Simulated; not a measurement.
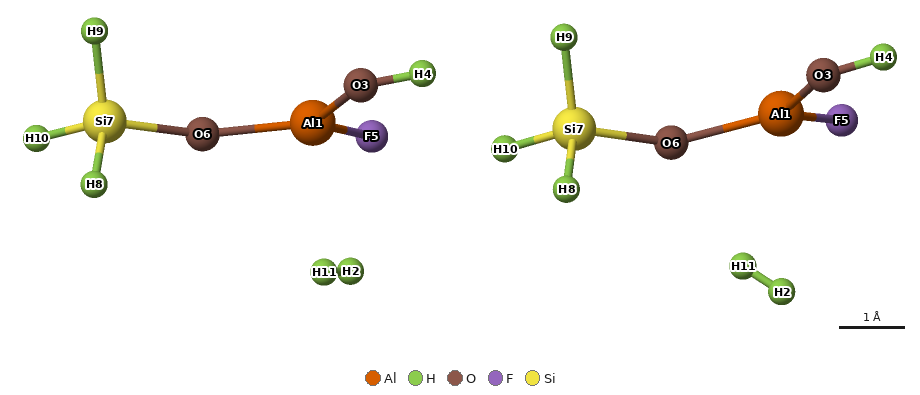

Two geometries of AlSiH6O2F, drawn at one scale. One is the start of a relaxation, the other its converged end. Style: ball-and-stick. Shown at a tilt.

The calculation used an electronic-structure code, RKS B3LYP-D4/cc-pVDZ. Settings: no spin polarisation; force threshold 0.03 eV/Å; at most 50 steps.

**Which one is relaxed?**

The left one is the relaxed one. The run was meant to prepare an end point of a later path (reaction) calculation, from a guessed geometry; whether the relaxed structure still is that end point isn't judged here. H11 moves most after the best rigid fit: 0.75 Å. By element the largest moves are H 0.75 Å, F 0.29 Å, Al 0.19 Å, O 0.19 Å, Si 0.19 Å. Among the contacts that change: H2–H11 0.721 → 0.767 Å, Al1–O6 1.751 → 1.709 Å, Al1–F5 1.684 → 1.690 Å, O6–Si7 1.683 → 1.677 Å. Bond angles that change, for instance: Al1–O6–Si7 143.5° → 149.6°. After 20 accepted moves (27 points after the start) the energy has fallen by 13.0 kJ/mol. Largest force component: 1.8 eV/Å at the start, 0.022 eV/Å at the end. The line search rejected the trial steps at points 3, 12, 14, 19, 20, 24, 25 of the run, counted from 0. The forces were under the threshold at step 9 (counted from 0), but the run went on from there.

Limits of the set-up: the start holds two separate molecules, 2.2 Å apart at their closest, whose relative position is a soft coordinate.

Cost: the B3LYP-D4/cc-pVDZ relaxation behind this (11 atoms in its input) took 51 s (wall time) on 2 threads of Intel Xeon 6975P-C (Granite Rapids), with a peak memory of 0.27 GiB. Launch command: `dft run input.yaml --threads 2 --pin off --max-ram 3072MiB --backend cpu --events-out ev --progress --plain --runs-dir out`. The host was shared, so the time is rough. The program was a development build.
